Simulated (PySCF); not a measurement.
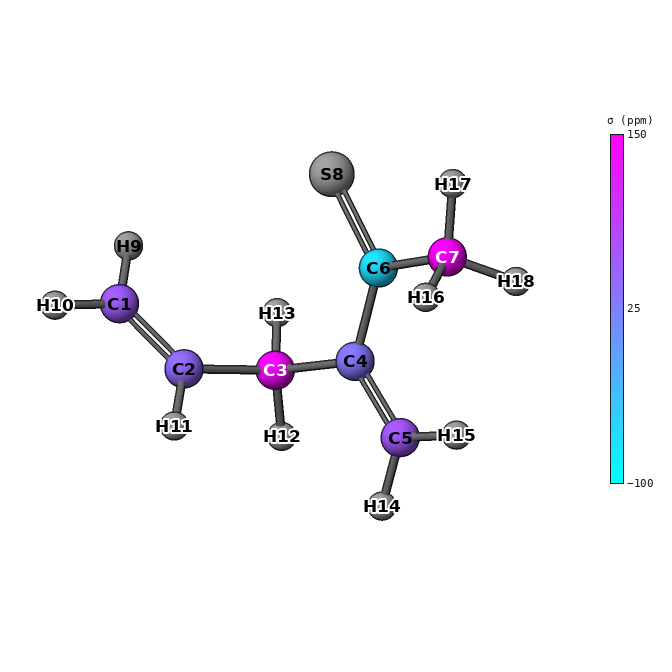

Atoms are coloured by their isotropic NMR shieldings (C only, the others grey). Geometry: an end point of a reaction path computed with GFN2-xTB. Method: GIAO PBE0/pcSseg-1 NMR shielding, non-relativistic, gas phase (PySCF 2.14.0).

Q: Which C atom is the most shielded (lowest chemical shift)?

A: C7 (147.6 ppm).

Q: Which C atom is the least shielded (highest chemical shift)?

A: C6 (−67.3 ppm).

Q: How wide is the range of C shifts?

A: 214.9 ppm.

List the isotropic NMR shieldings of the C atoms.

```
atom  σ (ppm)
  C1     58.7
  C2     43.8
  C3    141.6
  C4     31.8
  C5     62.0
  C6    −67.3
  C7    147.6
```

Time and hardware: the PBE0/pcSseg-1 NMR shielding run behind this (18 atoms in its input) took 76 s of wall time on one thread (processor not recorded).
